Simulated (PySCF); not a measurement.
Run report: GaH$_{5}$Se, frequency calculation

GaH$_{5}$Se, computed with PBE0-D3(BJ)/def2-TZVPD harmonic vibrations by differences of gradients, gas phase (PySCF 2.14.0).

The geometry comes from this level: PBE0-D3(BJ)/def2-TZVPD.

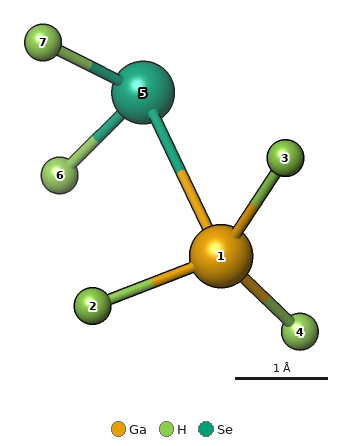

Figure 1. The input geometry (ball-and-stick view, seen at a tilt; atoms are numbered from 1 in the order of the input). Sticks mark near contacts.

Results in brief

| quantity | value |
| --- | --- |
| outcome | converged |
| total energy | −4328.845717 hartree |
| hardware | 1 CPU thread, shared host |
| wall time | 16 min |
| peak memory | 0.82 GiB |

The input
```
{"job": {"kind": "irdft", "xc": "PBE0", "basis": "def2-TZVPD", "disp": "d3bj", "grid": 3}, "charge": 0, "multiplicity": 1, "parts": [{"atoms": "0-3", "charge": 0, "multiplicity": 1}, {"atoms": "4-6", "charge": 0, "multiplicity": 1}]}
Ga     0.032159     0.150933     0.090583
H      1.602366     0.059242     0.133349
H     -0.678086     0.485684    -1.274439
H     -0.804240    -0.519598     1.242455
Se    -0.205197     2.670843     1.083101
H      0.706496     2.484233     2.219421
H      0.866245     3.266420     0.274173
```

The first line tells a small driver script what to run in PySCF; the rest is the geometry in Å.

Launch command:
```bash
OMP_NUM_THREADS=1 python <driver script> task.json out
```

The program's output
```
coarse grid: 27112 points
cycle   1  E = -4328.8002261030  dE = -1.479e+00  |g| = 7.323e-01  |ddm| = 1.949e+00
cycle   2  E = -4328.7878013118  dE =  1.242e-02  |g| = 8.865e-01  |ddm| = 8.495e-01
cycle   3  E = -4328.8452165263  dE = -5.742e-02  |g| = 6.127e-02  |ddm| = 4.478e-01
cycle   4  E = -4328.8456854976  dE = -4.690e-04  |g| = 1.282e-02  |ddm| = 4.652e-02
cycle   5  E = -4328.8457071956  dE = -2.170e-05  |g| = 1.877e-03  |ddm| = 1.043e-02
cycle   6  E = -4328.8457078951  dE = -6.995e-07  |g| = 6.781e-04  |ddm| = 2.889e-03
final grid: 90368 points
cycle   7  E = -4328.8457168682  dE = -2.155e-08  |g| = 7.703e-04  |ddm| = 2.197e-03
cycle   8  E = -4328.8457168488  dE =  1.941e-08  |g| = 8.924e-04  |ddm| = 1.254e-03
cycle   9  E = -4328.8457169985  dE = -1.498e-07  |g| = 5.079e-05  |ddm| = 6.287e-04
cycle  10  E = -4328.8457169990  dE = -4.511e-10  |g| = 1.101e-05  |ddm| = 3.584e-05
```

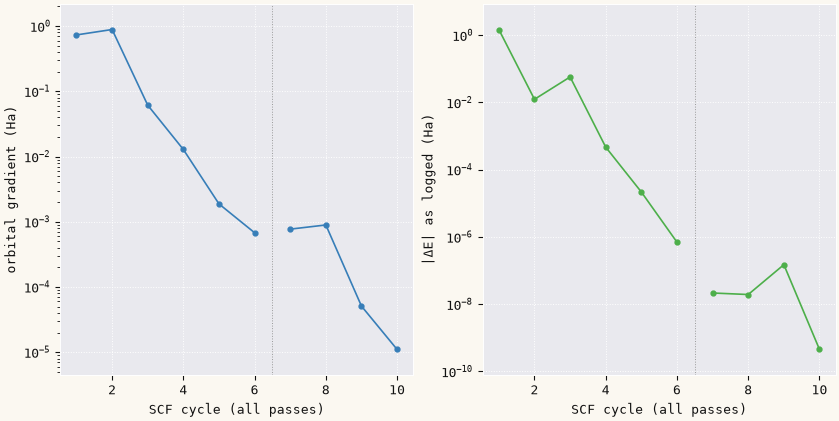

Figure 2. Convergence of the self-consistent field: orbital gradient and size of the energy change against the SCF cycle. The dotted line marks the change from a coarse to the final integration grid. The first 6 cycles use a coarse grid, the final grid takes over at cycle 7, and the field converges after 10 cycles in all.

```
converged SCF energy = -4328.8457169990

mode    cm-1     km/mol
  1     106.1      3.40
  2     130.2      6.82
  3     268.3      6.82
  4     298.0      3.24
  5     475.7      1.94
  6     526.0      1.37
  7     706.0    371.53
  8     742.8    119.83
  9     743.8    119.46
 10    1055.3      1.22
 11    1937.3    255.89
 12    1940.6    262.52
 13    1949.2     30.53
 14    2448.4      0.15
 15    2460.3      0.06
```

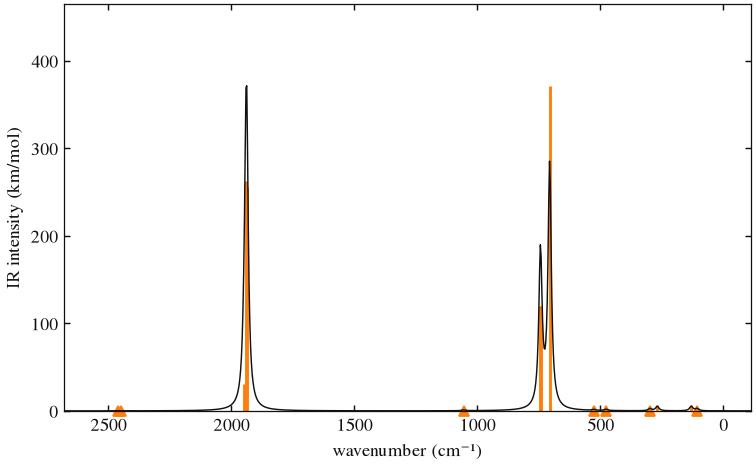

Figure 3. Harmonic infrared spectrum, unscaled: sticks (degenerate modes added up, dark ones marked on the axis) with a Lorentzian envelope of 16 cm⁻¹ full width, scaled to the tallest stick. 15 modes from 106 to 2460 cm⁻¹, none imaginary. The strongest line is at 706 cm⁻¹ (372 km/mol). All modes, in cm⁻¹ (km/mol): 106 (3.4), 130 (6.8), 268 (6.8), 298 (3.2), 476 (1.9), 526 (1.4), 706 (372), 743 (120), 744 (119), 1055 (1.2), 1937 (256), 1941 (263), 1949 (31), 2448 (0.1), 2460 (0.1).

Hardware: one thread of Arm Neoverse N1. The machine was shared with other jobs.
